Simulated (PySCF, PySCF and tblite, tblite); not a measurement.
# C₅H₉FSi: telling isomers apart by computed NMR, part 2 of 4

PySCF and tblite. Atoms count from 0. The steps go on from the part before.

## (6) Shieldings, isomer A, conformer 3: PBE0/pcSseg-1 in water

What the job is given:

```
{"job": {"xc": "PBE0", "basis": "pcSseg-1", "solvent": "water", "kind": "nmr", "pop": false}, "charge": 0, "multiplicity": 1}
C      2.805409    -0.790240     0.963721
C      1.718965    -0.903161     0.474459
C      0.383546    -1.109580    -0.055909
F     -0.127846    -2.290683     0.481145
C     -0.557422     0.049525     0.264681
C     -1.941334    -0.236136    -0.317792
Si     0.139603     1.708996    -0.378108
H      3.765241    -0.666884     1.369365
H      0.433996    -1.284340    -1.140733
H     -0.646341     0.091703     1.355744
H     -2.643207     0.541547    -0.026205
H     -1.902293    -0.271953    -1.405651
H     -2.320572    -1.191771     0.041794
H     -0.898750     2.721102    -0.182462
H      0.431596     1.569538    -1.806843
H      1.351809     2.071280     0.351382
```

The log of the run:

```text
coarse grid: 13720 points
cycle   1  E = -584.5869599027  dE =  6.484e-01  |g| = 5.728e-01  |ddm| = 3.632e+00
cycle   2  E = -584.5602205194  dE =  2.674e-02  |g| = 7.242e-01  |ddm| = 1.023e+00
cycle   3  E = -584.6495696158  dE = -8.935e-02  |g| = 9.828e-02  |ddm| = 5.701e-01
cycle   4  E = -584.6511256016  dE = -1.556e-03  |g| = 4.867e-02  |ddm| = 1.013e-01
cycle   5  E = -584.6516494571  dE = -5.239e-04  |g| = 1.577e-02  |ddm| = 3.979e-02
cycle   6  E = -584.6517034584  dE = -5.400e-05  |g| = 3.318e-03  |ddm| = 1.413e-02
cycle   7  E = -584.6517057265  dE = -2.268e-06  |g| = 8.954e-04  |ddm| = 3.162e-03
final grid: 127920 points
cycle   8  E = -584.7009525828  dE = -3.524e-05  |g| = 7.607e-03  |ddm| = 4.388e-02
cycle   9  E = -584.7009443628  dE =  8.220e-06  |g| = 1.005e-02  |ddm| = 1.560e-02
cycle  10  E = -584.7009664083  dE = -2.205e-05  |g| = 1.169e-03  |ddm| = 8.420e-03
cycle  11  E = -584.7009666387  dE = -2.304e-07  |g| = 3.856e-04  |ddm| = 1.041e-03
cycle  12  E = -584.7009666679  dE = -2.917e-08  |g| = 1.640e-04  |ddm| = 3.565e-04
cycle  13  E = -584.7009666739  dE = -6.071e-09  |g| = 3.342e-05  |ddm| = 1.306e-04
cycle  14  E = -584.7009666742  dE = -2.281e-10  |g| = 8.708e-06  |ddm| = 3.557e-05
converged SCF energy = -584.7009666742

GIAO shielding tensors (ppm)
atom      isotropic    diamagn.    paramagn.     s11        s22        s33       span
  0 C       97.792     257.443    -159.651     30.512     39.332    223.531    193.020
  1 C      100.392     262.369    -161.977     -3.124      4.657    299.642    302.766
  2 C       98.180     241.377    -143.198     59.476     90.540    144.523     85.048
  3 F      375.626     474.329     -98.703    356.735    360.048    410.094     53.360
  4 C      157.972     251.864     -93.892    143.704    154.073    176.138     32.435
  5 C      171.989     246.186     -74.197    158.172    169.544    188.252     30.080
  6 Si     413.390     880.206    -466.816    375.276    400.057    464.836     89.560
  7 H       28.874      34.034      -5.160     24.131     24.430     38.061     13.930
  8 H       26.464      28.008      -1.543     24.551     25.866     28.976      4.425
  9 H       29.834      31.683      -1.849     26.791     28.713     33.998      7.207
 10 H       30.424      28.980       1.444     25.512     28.086     37.674     12.162
 11 H       30.727      29.437       1.290     26.724     28.516     36.941     10.217
 12 H       29.823      28.971       0.852     24.172     29.003     36.294     12.122
 13 H       28.000      29.458      -1.458     24.516     26.052     33.432      8.916
 14 H       28.100      29.358      -1.257     25.134     26.291     32.876      7.741
 15 H       27.650      29.885      -2.234     23.538     27.097     32.315      8.776
```

Wall time 22 s (1 thread of Arm Neoverse V1, shared host); peak memory 1.1 GiB.

Key values: HOMO -8.20 eV, LUMO 0.13 eV; dipole 1.84 D.

## (7) Averages, isomer A: properties at PBE0/pcSseg-1 in water

What the job is given:

```
{"job": {"study": "conf", "smiles": "C#C[C@@H](F)[C@H](C)[SiH3]", "search": {"seed": 6819, "n_embed": 60, "ff_keep": 14, "window": 2.5, "nmax": 6, "temps": [250, 298.15, 350], "t_ref": 298.15, "order": 0.002}, "level": {"nmr": {"xc": "PBE0", "basis": "pcSseg-1", "solvent": "water"}}, "kind": "conf"}, "charge": 0, "multiplicity": 1}
C      2.805409    -0.790240     0.963721
C      1.718965    -0.903161     0.474459
C      0.383546    -1.109580    -0.055909
F     -0.127846    -2.290683     0.481145
C     -0.557422     0.049525     0.264681
C     -1.941334    -0.236136    -0.317792
Si     0.139603     1.708996    -0.378108
H      3.765241    -0.666884     1.369365
H      0.433996    -1.284340    -1.140733
H     -0.646341     0.091703     1.355744
H     -2.643207     0.541547    -0.026205
H     -1.902293    -0.271953    -1.405651
H     -2.320572    -1.191771     0.041794
H     -0.898750     2.721102    -0.182462
H      0.431596     1.569538    -1.806843
H      1.351809     2.071280     0.351382
```

The log of the run:

```text
conformer  sym    E(xTB)   E(DFT)   G(298.15 K)  weight  dipole/D
    1     C1      0.000    0.225    0.220   0.3112    2.546
    2     C1      0.255    0.385    0.381   0.2373    2.401
    3     C1      0.549    0.000    0.000   0.4515    1.840

mean shielding (ppm) by class
class atoms           250 K   298.15 K      350 K
  0 C  0             98.067     98.092     98.112
  1 C  1            101.225    101.259    101.285
  2 C  2             98.002     98.009     98.016
  3 F  3            377.423    377.679    377.889
  4 C  4            159.014    159.054    159.084
  5 C  5            172.792    172.851    172.898
  6 Si 6            415.594    415.649    415.687
  7 H  7             28.923     28.926     28.928
  8 H  8             26.166     26.152     26.141
  9 H  9             29.881     29.887     29.892
 10 H  10,11,12      30.351     30.351      30.35
 11 H  13,14,15      27.897     27.896     27.896
```

The search (ETKDG, MMFF94s, GFN2-xTB) embedded 60 structures, kept 3 distinct ones after the force field and 3 after xTB; 3 were carried on (window 2.5 kcal/mol at the search's own energies). Energies: PBE0/pcSseg-1 in water with D3(BJ).

The conformers at 298 K:

```
no.  group  mirror pair  ΔE xTB  ΔE DFT    ΔG  weight (%)  μ (D)  F3–C2–C4–Si6 (°)     A, B, C (GHz)
  1     C1           no    0.00    0.23  0.22        31.1   2.55                58  2.41, 1.64, 1.51
  2     C1           no    0.26    0.39  0.38        23.7   2.40               -57  3.95, 1.31, 1.16
  3     C1           no    0.55    0.00  0.00        45.1   1.84               177  2.50, 1.82, 1.11
```

Energies in kcal/mol. ΔG holds xTB vibrations and rotation, symmetry numbers and mirror pairs.

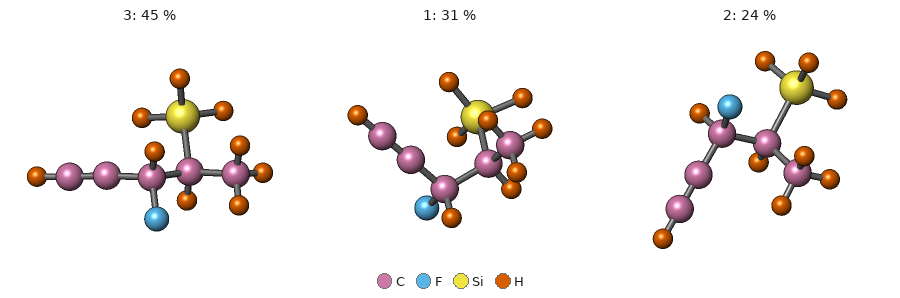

Conformers, most populated first.

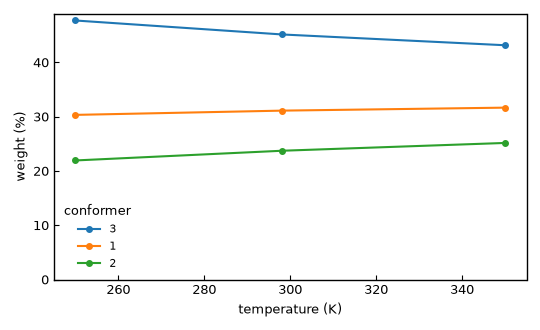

Weights against temperature.

Other ways of weighting, at the same temperature:

| scheme | 3 | 1 | 2 | mean μ (D) |
| --- | --- | --- | --- | --- |
| DFT free energy | 45 | 31 | 24 | 2.19 |
| DFT energy, symmetry counted | 45 | 31 | 24 | 2.19 |
| DFT energy alone | 45 | 31 | 24 | 2.19 |
| xTB energy, symmetry counted | 19 | 49 | 32 | 2.36 |
| xTB free energy | 19 | 49 | 32 | 2.36 |
| lowest conformer only | 100 | 0 | 0 | 1.84 |
| equal weights | 33 | 33 | 33 | 2.26 |
| conformers found from three starts alone | 59 | 41 | 0 | 2.13 |

Shifts against references run at the same level (¹³C TMS 187.9, ²⁹Si TMS 348.9, ¹⁹F CFCl3 174.8, ¹H TMS 31.69 ppm of shielding), by class of atoms, at 298 K:

```csv
atoms,environment,no. 3,no. 1,no. 2,average
C2,propargylic sp3 CH bonded to F,89.7,91.0,88.8,89.9
C0,terminal alkyne carbon,90.1,90.2,88.6,89.8
C1,alkyne carbon,87.5,85.5,86.4,86.6
C4,sp3 CH bonded to Si,29.9,27.3,28.8,28.8
C5,methyl carbon,15.9,15.5,12.8,15.0
H8,hydrogen on a propargylic sp3 CH bonded to F,5.23,5.83,5.75,5.54
"H13, H14, H15",hydrogen on a silicon bonded to C,3.77,3.81,3.81,3.79
H7,hydrogen on a terminal alkyne carbon,2.82,2.72,2.73,2.76
H9,hydrogen on an sp3 CH bonded to Si,1.86,2.00,1.45,1.80
"H10, H11, H12",hydrogen on a methyl carbon,1.37,1.24,1.42,1.34
F3,fluorine on an sp3 carbon,-200.9,-194.4,-218.0,-202.9
Si6,"silicon bonded to C, 3 H",-64.5,-71.8,-64.3,-66.7
```

Effective distances for nuclear Overhauser effects, ⟨r⁻⁶⟩^(−1/6) over all pairs of two classes (Å): H9···H10 2.59; H8···H9 2.62; H8···H10 2.99; H9···H13 3.14; H8···H13 3.48; H10···H13 3.48.

## (8) GFN2-xTB relaxation, isomer B, conformer 1

What the job is given:

```
{"job": {"xc": "GFN2-xTB", "basis": "xTB", "kind": "relax"}, "charge": 0, "multiplicity": 1}
C      2.969800    -1.238400     0.150600
C      2.007800    -0.611400    -0.258100
C      0.866700     0.145300    -0.742400
F      1.327100     1.396200    -1.073000
C     -0.256200     0.297200     0.312900
C     -0.808100    -1.067800     0.752100
Si    -1.643300     1.440100    -0.338600
H      3.813700    -1.773600     0.509200
H      0.483700    -0.306100    -1.668800
H      0.152700     0.805300     1.192000
H     -0.028200    -1.673500     1.230500
H     -1.614700    -0.953600     1.488400
H     -1.206200    -1.636600    -0.082300
H     -2.199700     0.860400    -1.587100
H     -1.144100     2.817100    -0.589500
H     -2.728700     1.508200     0.692700
```

The log of the run:

```text
step      E/eV     max force
  0    -589.83976    2.450
  1    -589.77106    6.047
  2    -589.90251    0.296
  3    -589.91017    0.203
  4    -589.91965    0.214
  5    -589.92254    0.197
  6    -589.92701    0.139
  7    -589.92871    0.128
  8    -589.93036    0.097
  9    -589.93117    0.077
 10    -589.93180    0.058
 11    -589.93240    0.066
 12    -589.93311    0.081
 13    -589.93388    0.099
 14    -589.93467    0.081
 15    -589.93534    0.067
 16    -589.93582    0.056
 17    -589.93612    0.037
 18    -589.93612    0.037
 19    -589.93625    0.033
 20    -589.93648    0.123
 21    -589.93649    0.178
 22    -589.93670    0.039
 23    -589.93684    0.030
 24    -589.93708    0.085
 25    -589.93723    0.070
 26    -589.93738    0.039
 27    -589.93751    0.041
 28    -589.93764    0.060
 29    -589.93776    0.048
 30    -589.93789    0.032
 31    -589.93804    0.038
 32    -589.93821    0.063
 33    -589.93838    0.058
 34    -589.93854    0.030
 35    -589.93872    0.032
 36    -589.93891    0.053
 37    -589.93909    0.055
 38    -589.93926    0.033
 39    -589.93942    0.035
 40    -589.93959    0.046
 41    -589.93977    0.054
 42    -589.93995    0.039
 43    -589.94009    0.029
 44    -589.94020    0.023
 45    -589.94028    0.029
 46    -589.94036    0.025
 47    -589.94046    0.030
 48    -589.94056    0.029
 49    -589.94065    0.031
 50    -589.94073    0.021
 51    -589.94080    0.023
 52    -589.94090    0.029
 53    -589.94102    0.030
 54    -589.94116    0.025
 55    -589.94127    0.026
 56    -589.94136    0.021
 57    -589.94141    0.016
 58    -589.94143    0.012
 59    -589.94145    0.010
 60    -589.94147    0.012
 61    -589.94149    0.013
 62    -589.94151    0.013
 63    -589.94154    0.016
 64    -589.94160    0.024
 65    -589.94168    0.034
 66    -589.94179    0.037
 67    -589.94189    0.026
 68    -589.94195    0.022
 69    -589.94202    0.019
 70    -589.94210    0.028
 71    -589.94219    0.026
 72    -589.94227    0.018
 73    -589.94234    0.018
 74    -589.94239    0.021
 75    -589.94243    0.019
 76    -589.94246    0.011
 77    -589.94248    0.009
 78    -589.94249    0.011
 79    -589.94251    0.011
 80    -589.94252    0.007
 81    -589.94253    0.007
 82    -589.94254    0.008
 83    -589.94255    0.009
 84    -589.94256    0.009
 85    -589.94258    0.014
 86    -589.94258    0.030
 87    -589.94259    0.010
 88    -589.94261    0.013
 89    -589.94263    0.021
 90    -589.94264    0.014
 91    -589.94265    0.007
 92    -589.94266    0.007
 93    -589.94266    0.008
 94    -589.94267    0.008
 95    -589.94267    0.005
 96    -589.94267    0.003
```

Relaxing gained 0.103 eV and moved the atoms by 0.13 Å on average (rms).

GFN2-xTB relaxation, isomer B, conformer 2:

What the job is given:

```
{"job": {"xc": "GFN2-xTB", "basis": "xTB", "kind": "relax"}, "charge": 0, "multiplicity": 1}
C      3.078300     0.168800    -0.973500
C      1.957000    -0.282800    -0.908100
C      0.616900    -0.859100    -0.809000
F      0.027100    -0.772100    -2.049900
C     -0.294600    -0.172600     0.233800
C     -1.582700    -1.000000     0.405000
Si    -0.677500     1.650900    -0.163400
H      4.056700     0.587100    -1.042400
H      0.704500    -1.925100    -0.572900
H      0.226000    -0.171700     1.196200
H     -2.222700    -0.577000     1.186600
H     -2.166300    -1.049600    -0.516700
H     -1.341900    -2.024800     0.715000
H      0.570800     2.454900    -0.213000
H     -1.529800     2.204700     0.932200
H     -1.429400     1.777300    -1.422600
```

The log of the run:

```text
step      E/eV     max force
  0    -589.85139    1.269
  1    -589.85677    2.720
  2    -589.89397    0.380
  3    -589.90004    0.278
  4    -589.90981    0.230
  5    -589.91378    0.190
  6    -589.91811    0.148
  7    -589.92023    0.102
  8    -589.92163    0.082
  9    -589.92244    0.066
 10    -589.92324    0.067
 11    -589.92409    0.087
 12    -589.92499    0.090
 13    -589.92588    0.083
 14    -589.92673    0.071
 15    -589.92745    0.060
 16    -589.92799    0.059
 17    -589.92840    0.045
 18    -589.92875    0.056
 19    -589.92910    0.052
 20    -589.92947    0.048
 21    -589.92988    0.050
 22    -589.93028    0.051
 23    -589.93061    0.042
 24    -589.93083    0.041
 25    -589.93100    0.044
 26    -589.93119    0.040
 27    -589.93119    0.040
 28    -589.93129    0.033
 29    -589.93137    0.124
 30    -589.93142    0.092
 31    -589.93150    0.026
 32    -589.93157    0.026
 33    -589.93170    0.066
 34    -589.93179    0.057
 35    -589.93185    0.021
 36    -589.93190    0.022
 37    -589.93198    0.050
 38    -589.93207    0.060
 39    -589.93216    0.040
 40    -589.93226    0.025
 41    -589.93237    0.047
 42    -589.93248    0.060
 43    -589.93258    0.046
 44    -589.93266    0.022
 45    -589.93272    0.029
 46    -589.93279    0.043
 47    -589.93286    0.041
 48    -589.93293    0.023
 49    -589.93299    0.022
 50    -589.93305    0.039
 51    -589.93310    0.039
 52    -589.93315    0.021
 53    -589.93319    0.017
 54    -589.93324    0.031
 55    -589.93329    0.038
 56    -589.93333    0.024
 57    -589.93335    0.015
 58    -589.93336    0.019
 59    -589.93339    0.034
 60    -589.93343    0.037
 61    -589.93347    0.025
 62    -589.93351    0.017
 63    -589.93355    0.028
 64    -589.93360    0.046
 65    -589.93366    0.046
 66    -589.93371    0.023
 67    -589.93373    0.018
 68    -589.93376    0.025
 69    -589.93380    0.038
 70    -589.93385    0.037
 71    -589.93390    0.019
 72    -589.93394    0.017
 73    -589.93399    0.031
 74    -589.93406    0.049
 75    -589.93416    0.048
 76    -589.93426    0.026
 77    -589.93436    0.025
 78    -589.93446    0.036
 79    -589.93458    0.051
 80    -589.93470    0.041
 81    -589.93480    0.023
 82    -589.93487    0.017
 83    -589.93493    0.029
 84    -589.93499    0.027
 85    -589.93504    0.017
 86    -589.93508    0.016
 87    -589.93511    0.017
 88    -589.93515    0.021
 89    -589.93518    0.017
 90    -589.93521    0.013
 91    -589.93524    0.022
 92    -589.93527    0.023
 93    -589.93531    0.035
 94    -589.93533    0.026
 95    -589.93535    0.008
 96    -589.93536    0.008
 97    -589.93537    0.008
 98    -589.93538    0.008
 99    -589.93539    0.007
100    -589.93540    0.005
101    -589.93540    0.005
102    -589.93541    0.006
103    -589.93541    0.005
104    -589.93542    0.004
```

Gain 0.084 eV; displacement 0.15 Å root mean square.

## (9) GFN2-xTB relaxation, isomer B, conformer 3

What the job is given:

```
{"job": {"xc": "GFN2-xTB", "basis": "xTB", "kind": "relax"}, "charge": 0, "multiplicity": 1}
C      2.840600    -0.109500     0.146000
C      1.784900    -0.190100    -0.453900
C      0.526300    -0.309400    -1.171100
F      0.586000     0.546700    -2.253600
C     -0.726200     0.074000    -0.346900
C     -0.644000     1.507500     0.193800
Si    -1.180000    -1.210500     0.942800
H      3.765000    -0.018600     0.670900
H      0.421600    -1.319600    -1.585800
H     -1.570200     0.078600    -1.057000
H      0.127600     1.605700     0.968400
H     -0.413800     2.217300    -0.602000
H     -1.597200     1.815100     0.654100
H     -0.150200    -1.264900     2.014400
H     -1.281500    -2.538900     0.304500
H     -2.496400    -0.874600     1.564100
```

The log of the run:

```text
step      E/eV     max force
  0    -589.80532    2.133
  1    -589.77952    4.898
  2    -589.87522    0.419
  3    -589.88304    0.273
  4    -589.89414    0.196
  5    -589.89780    0.209
  6    -589.90175    0.125
  7    -589.90347    0.120
  8    -589.90524    0.119
  9    -589.90649    0.090
 10    -589.90763    0.082
 11    -589.90857    0.070
 12    -589.90941    0.074
 13    -589.91021    0.066
 14    -589.91104    0.076
 15    -589.91183    0.068
 16    -589.91244    0.060
 17    -589.91289    0.051
 18    -589.91329    0.044
 19    -589.91372    0.047
 20    -589.91422    0.050
 21    -589.91478    0.061
 22    -589.91539    0.056
 23    -589.91601    0.052
 24    -589.91650    0.051
 25    -589.91686    0.043
 26    -589.91718    0.043
 27    -589.91751    0.045
 28    -589.91778    0.044
 29    -589.91796    0.038
 30    -589.91796    0.038
 31    -589.91803    0.029
 32    -589.91819    0.086
 33    -589.91816    0.151
 34    -589.91829    0.022
 35    -589.91833    0.019
 36    -589.91847    0.067
 37    -589.91857    0.065
 38    -589.91867    0.028
 39    -589.91875    0.025
 40    -589.91883    0.040
 41    -589.91890    0.042
 42    -589.91896    0.023
 43    -589.91900    0.015
 44    -589.91905    0.028
 45    -589.91910    0.035
 46    -589.91915    0.026
 47    -589.91918    0.014
 48    -589.91920    0.016
 49    -589.91922    0.021
 50    -589.91925    0.018
 51    -589.91928    0.013
 52    -589.91930    0.014
 53    -589.91934    0.022
 54    -589.91939    0.030
 55    -589.91944    0.028
 56    -589.91949    0.019
 57    -589.91952    0.012
 58    -589.91954    0.016
 59    -589.91957    0.019
 60    -589.91961    0.020
 61    -589.91963    0.011
 62    -589.91964    0.008
 63    -589.91965    0.008
 64    -589.91966    0.011
 65    -589.91967    0.010
 66    -589.91968    0.007
 67    -589.91969    0.008
 68    -589.91971    0.010
 69    -589.91972    0.012
 70    -589.91973    0.010
 71    -589.91974    0.007
 72    -589.91974    0.007
 73    -589.91975    0.009
 74    -589.91976    0.009
 75    -589.91977    0.007
 76    -589.91978    0.007
 77    -589.91979    0.007
 78    -589.91980    0.009
 79    -589.91981    0.008
 80    -589.91982    0.006
 81    -589.91982    0.006
 82    -589.91983    0.007
 83    -589.91983    0.007
 84    -589.91984    0.005
 85    -589.91984    0.005
 86    -589.91984    0.005
 87    -589.91985    0.006
 88    -589.91986    0.009
 89    -589.91987    0.007
 90    -589.91987    0.005
 91    -589.91988    0.004
 92    -589.91988    0.004
 93    -589.91988    0.004
 94    -589.91989    0.004
 95    -589.91989    0.003
```

The energy fell by 0.115 eV, and the atoms moved 0.09 Å (root mean square).

[end of part 2 of 4]
